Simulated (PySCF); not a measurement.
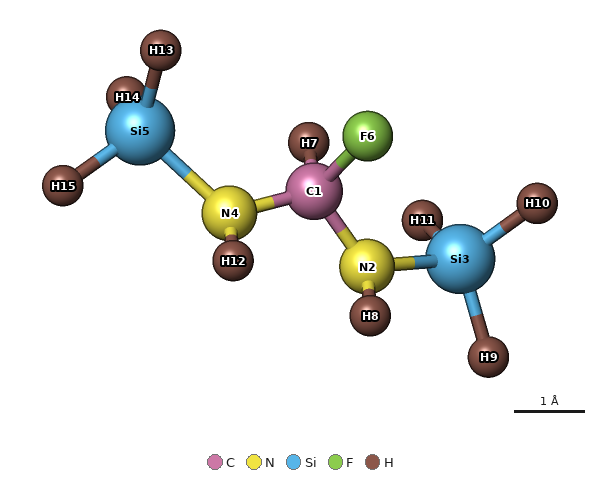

The input geometry (ball-and-stick view, seen at a tilt; atoms are numbered from 1 in the order of the input). Bond lengths as drawn: C–F 1.48 Å, C–H 1.10 Å, C–N 1.37 to 1.38 Å, H–N 1.00 to 1.02 Å, H–Si 1.44 to 1.49 Å and N–Si 1.74 to 1.76 Å.

Geometry relaxation, with input and output: CH$_{9}$FN$_{2}$Si$_{2}$

- system: CH$_{9}$FN$_{2}$Si$_{2}$, SMILES FC(N[SiH3])N[SiH3]
- method: PBE0-D3(BJ)/def2-SVP geometry optimisation, gas phase (PySCF 2.14.0)

Input
```
{"job": {"xc": "PBE0", "basis": "def2-SVP", "d3": "d3bj", "grid": 2, "kind": "geom", "shake": 0.01}, "charge": 0, "multiplicity": 1}
C     -0.154419     0.146309     0.122906
N      1.040684     0.757050    -0.215161
Si     1.173822     1.988936    -1.432201
N     -0.017061    -1.045270     0.783753
Si    -1.353537    -2.192022     0.893692
F     -0.942862     1.093444     0.934548
H     -0.787301     0.053848    -0.772559
H      1.686489     0.805627     0.574188
H      2.632289     2.239337    -1.435372
H      0.456300     3.222818    -1.118697
H      0.667334     1.378901    -2.639619
H      0.603524    -0.985899     1.565784
H     -2.545239    -1.688601     1.637629
H     -1.739883    -2.474295    -0.472780
H     -0.731065    -3.325554     1.588560
```

The first line tells a small driver script what to run in PySCF; the rest is the geometry in Å.

Machine: 1 CPU thread, shared host.

Launch command:
```bash
OMP_NUM_THREADS=1 python <driver script> task.json out
```

What the program printed
```
step   0  E = -830.99178174  max force = 0.032787
step   1  E = -830.99844473  max force = 0.021009
step   2  E = -830.99974939  max force = 0.007333
step   3  E = -830.99997051  max force = 0.005958
step   4  E = -831.00013184  max force = 0.001818
step   5  E = -831.00022261  max force = 0.001563
step   6  E = -831.00034300  max force = 0.001753
step   7  E = -831.00042710  max force = 0.002659
step   8  E = -831.00047398  max force = 0.001344
step   9  E = -831.00049974  max force = 0.000951
step  10  E = -831.00051286  max force = 0.000941
step  11  E = -831.00052531  max force = 0.000587
step  12  E = -831.00053344  max force = 0.000230
optimisation converged
```

Trajectory as extended XYZ (Å, eV, eV/Å), 7 of the 13 frames kept, from step=0 to step=12
```
15
Properties=species:S:1:pos:R:3:forces:R:3 step=0 energy=-22612.43815
C    -0.1544    0.1463    0.1229   -1.1026   1.6860  -0.0229
N     1.0407    0.7571   -0.2152    0.7287   0.0971   0.3541
Si    1.1738    1.9889   -1.4322    0.6137  -0.2417   0.8722
N    -0.0171   -1.0453    0.7837   -0.8641  -1.1455   0.0653
Si   -1.3535   -2.1920    0.8937    0.6157   0.7947   0.6304
F    -0.9429    1.0934    0.9345    0.3729  -0.6756  -0.3984
H    -0.7873    0.0539   -0.7726   -0.0461  -0.2456  -0.1221
H     1.6865    0.8056    0.5742   -0.0435   0.0104  -0.2169
H     2.6323    2.2393   -1.4354    0.2154   0.2071  -0.2810
H     0.4563    3.2228   -1.1187   -0.3115   0.6060  -0.0187
H     0.6673    1.3789   -2.6396   -0.3063  -0.1889  -0.9290
H     0.6035   -0.9859    1.5658    0.5187  -0.0544   0.6021
H    -2.5452   -1.6886    1.6376   -0.0520  -0.0753   0.0676
H    -1.7399   -2.4743   -0.4728   -0.2937  -0.2856  -0.7849
H    -0.7311   -3.3255    1.5886   -0.0452  -0.4888   0.1822
15
Properties=species:S:1:pos:R:3:forces:R:3 step=2 energy=-22612.65496
C    -0.2395    0.1929    0.0937    0.3567  -0.3771  -0.2297
N     1.0064    0.8085   -0.1899   -0.1219   0.0321   0.1453
Si    1.2483    2.0399   -1.4031   -0.0659   0.0342  -0.0333
N    -0.0795   -1.0320    0.7961   -0.0528   0.2643   0.0686
Si   -1.3185   -2.2534    0.9475   -0.0746   0.0256  -0.0339
F    -1.0671    1.0669    0.8066   -0.0334  -0.0315  -0.0254
H    -0.7571   -0.0132   -0.8632   -0.0792   0.0971   0.1163
H     1.6184    0.8515    0.6210    0.0022  -0.0154  -0.0039
H     2.7196    2.2728   -1.4815    0.0015  -0.0140   0.0051
H     0.5752    3.3506   -1.1330    0.0216  -0.0049   0.0089
H     0.7213    1.5185   -2.6992   -0.0065  -0.0112   0.0056
H     0.5561   -0.9450    1.5853    0.0201  -0.0147  -0.0121
H    -2.5145   -1.8599    1.7592    0.0122  -0.0069  -0.0006
H    -1.7869   -2.5958   -0.4282   -0.0059   0.0105  -0.0013
H    -0.6812   -3.4335    1.6005    0.0259   0.0120  -0.0096
15
Properties=species:S:1:pos:R:3:forces:R:3 step=4 energy=-22612.66537
C    -0.2027    0.1589    0.0725   -0.0935   0.0537   0.0543
N     1.0254    0.8053   -0.1847    0.0048  -0.0612   0.0334
Si    1.2333    2.0493   -1.3935   -0.0058  -0.0242  -0.0063
N    -0.0633   -1.0410    0.8034    0.0639   0.0102   0.0017
Si   -1.3281   -2.2387    0.9515    0.0231   0.0191  -0.0311
F    -1.0710    1.0337    0.7571   -0.0328   0.0397  -0.0027
H    -0.7223   -0.0457   -0.8788    0.0282  -0.0408  -0.0716
H     1.6297    0.8532    0.6312    0.0011  -0.0022  -0.0020
H     2.7012    2.2990   -1.4861   -0.0005   0.0005  -0.0101
H     0.5493    3.3491   -1.1069    0.0062   0.0040   0.0085
H     0.6965    1.5164   -2.6811   -0.0053   0.0092   0.0111
H     0.5701   -0.9510    1.5933    0.0133  -0.0110  -0.0008
H    -2.5166   -1.8291    1.7633    0.0061   0.0011   0.0144
H    -1.7990   -2.5626   -0.4279   -0.0008   0.0085   0.0060
H    -0.7016   -3.4281    1.5984   -0.0080  -0.0065  -0.0047
15
Properties=species:S:1:pos:R:3:forces:R:3 step=6 energy=-22612.67112
C    -0.2096    0.1519    0.0533   -0.0657   0.0021  -0.0901
N     1.0178    0.8057   -0.1719    0.0649   0.0854  -0.0337
Si    1.2360    2.0495   -1.3791    0.0001   0.0113   0.0206
N    -0.0641   -1.0284    0.8093   -0.0350  -0.0724   0.0890
Si   -1.3190   -2.2347    0.9607   -0.0119   0.0178   0.0022
F    -1.1247    1.0280    0.6781    0.0471  -0.0498  -0.0200
H    -0.6843   -0.0860   -0.9169    0.0124   0.0025   0.0349
H     1.6097    0.8526    0.6527   -0.0097   0.0016   0.0134
H     2.7063    2.2711   -1.5022    0.0001  -0.0035  -0.0050
H     0.5868    3.3625   -1.0724    0.0083   0.0064   0.0014
H     0.6613    1.5320   -2.6550   -0.0094  -0.0045  -0.0051
H     0.5732   -0.9289    1.5948    0.0005   0.0138  -0.0060
H    -2.4875   -1.8428    1.8096    0.0020  -0.0090   0.0091
H    -1.8173   -2.5226   -0.4159   -0.0049  -0.0002  -0.0060
H    -0.6836   -3.4410    1.5668    0.0010  -0.0014  -0.0047
15
Properties=species:S:1:pos:R:3:forces:R:3 step=8 energy=-22612.67468
C    -0.1964    0.1240    0.0099   -0.0147  -0.0114  -0.0187
N     1.0254    0.8050   -0.1647    0.0280   0.0212  -0.0691
Si    1.2373    2.0630   -1.3579    0.0169   0.0349   0.0144
N    -0.0657   -1.0253    0.8157   -0.0066  -0.0615   0.0261
Si   -1.3225   -2.2273    0.9824   -0.0149   0.0167   0.0064
F    -1.1692    0.9954    0.5496    0.0353  -0.0356  -0.0068
H    -0.6087   -0.1575   -0.9769   -0.0046   0.0178   0.0391
H     1.5917    0.8568    0.6773   -0.0303   0.0096   0.0159
H     2.7066    2.2652   -1.5228    0.0018  -0.0011  -0.0054
H     0.6223    3.3832   -1.0138    0.0044   0.0005  -0.0015
H     0.6166    1.5690   -2.6213   -0.0037  -0.0066  -0.0011
H     0.5689   -0.9036    1.5996   -0.0123   0.0201   0.0076
H    -2.4622   -1.8441    1.8733    0.0002  -0.0034   0.0005
H    -1.8570   -2.4817   -0.3869   -0.0031  -0.0019  -0.0038
H    -0.6864   -3.4531    1.5482    0.0036   0.0008  -0.0035
15
Properties=species:S:1:pos:R:3:forces:R:3 step=10 energy=-22612.67574
C    -0.1904    0.1134    0.0022    0.0091   0.0016   0.0261
N     1.0293    0.8014   -0.1728    0.0015  -0.0484  -0.0095
Si    1.2406    2.0681   -1.3576   -0.0007   0.0076  -0.0035
N    -0.0613   -1.0325    0.8162    0.0277   0.0042  -0.0381
Si   -1.3276   -2.2241    0.9876   -0.0020  -0.0031   0.0036
F    -1.1649    0.9823    0.5383   -0.0170   0.0183   0.0068
H    -0.6016   -0.1725   -0.9819   -0.0019  -0.0041  -0.0122
H     1.5850    0.8598    0.6758   -0.0080   0.0149   0.0077
H     2.7096    2.2694   -1.5261    0.0000  -0.0015  -0.0019
H     0.6287    3.3872   -1.0045    0.0022  -0.0003   0.0021
H     0.6160    1.5805   -2.6220   -0.0003   0.0008   0.0033
H     0.5656   -0.9001    1.6045   -0.0100   0.0053   0.0142
H    -2.4646   -1.8315    1.8776    0.0006   0.0016   0.0010
H    -1.8635   -2.4794   -0.3814   -0.0003   0.0028   0.0016
H    -0.6998   -3.4531    1.5559   -0.0008   0.0001  -0.0013
15
Properties=species:S:1:pos:R:3:forces:R:3 step=12 energy=-22612.67630
C    -0.1812    0.1036   -0.0080    0.0001  -0.0118  -0.0016
N     1.0400    0.7901   -0.1766   -0.0039  -0.0039   0.0037
Si    1.2449    2.0655   -1.3547    0.0023  -0.0007  -0.0034
N    -0.0582   -1.0355    0.8160    0.0049   0.0112  -0.0052
Si   -1.3341   -2.2171    0.9921   -0.0006  -0.0032  -0.0041
F    -1.1627    0.9770    0.5108    0.0008   0.0046   0.0089
H    -0.5823   -0.1910   -0.9938   -0.0002  -0.0013  -0.0039
H     1.5792    0.8637    0.6819    0.0009   0.0043  -0.0008
H     2.7124    2.2621   -1.5409    0.0003  -0.0002  -0.0015
H     0.6438    3.3847   -0.9841    0.0007   0.0001   0.0011
H     0.6028    1.5871   -2.6135    0.0004   0.0014  -0.0002
H     0.5521   -0.8891    1.6153   -0.0040  -0.0017   0.0047
H    -2.4655   -1.8137    1.8845    0.0006   0.0014   0.0014
H    -1.8735   -2.4667   -0.3762   -0.0008  -0.0004   0.0007
H    -0.7168   -3.4520    1.5591   -0.0016   0.0001   0.0004
```

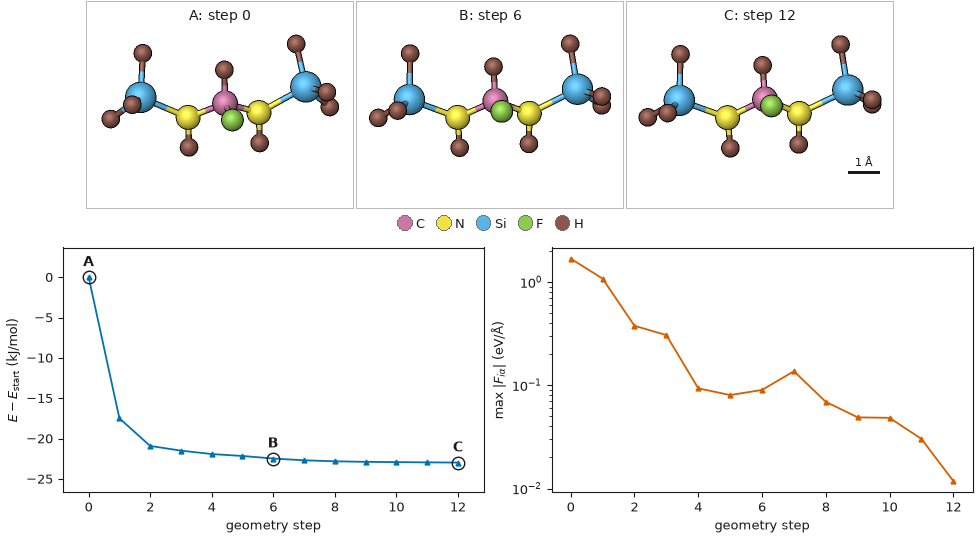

Frames of the relaxation (ball-and-stick view, seen at a tilt) above the curves, on which the letters mark them (steps are counted from 0).

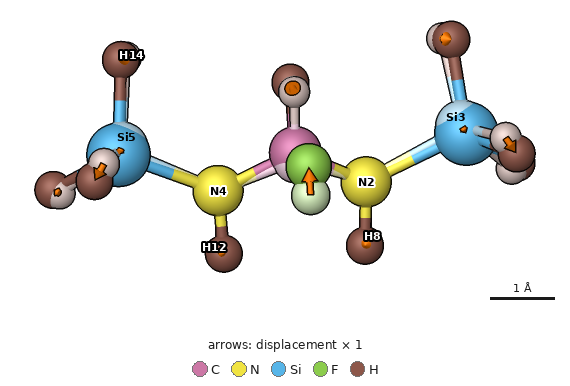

Start (faint) and end (solid) with the displacements as orange arrows, at true length (ball-and-stick view, seen at a tilt). The two geometries are laid on each other by the best rigid fit. Over 12 geometry steps the energy falls by 23.0 kJ/mol. Largest force component: 1.7 eV/Å at the start, 0.012 eV/Å at the end. F6 moves most after the best rigid fit: 0.46 Å. Largest moves by element: F 0.46 Å, H 0.36 Å, C 0.14 Å, Si 0.12 Å, N 0.05 Å. Among the contacts that change: C1–F6 1.476 → 1.413 Å, Si3–H11 1.444 → 1.492 Å, Si5–H14 1.448 → 1.492 Å, C1–N4 1.369 → 1.411 Å. Among the angles that change: N2–Si3–H9 101.4° → 107.2°, N4–Si5–H15 102.1° → 107.2°, H9–Si3–H11 114.5° → 111.1°. (Atoms are counted from 1 in the order of the input.)

Results in brief

| quantity | value |
| --- | --- |
| outcome | converged |
| total energy | −831.000533 hartree |
| dipole moment | 1.76 D |
| point group | Cs |
| wall time | 3.4 min |
| peak memory | 0.78 GiB |

Hardware used: one thread of Arm Neoverse V1. The machine was shared with other jobs.
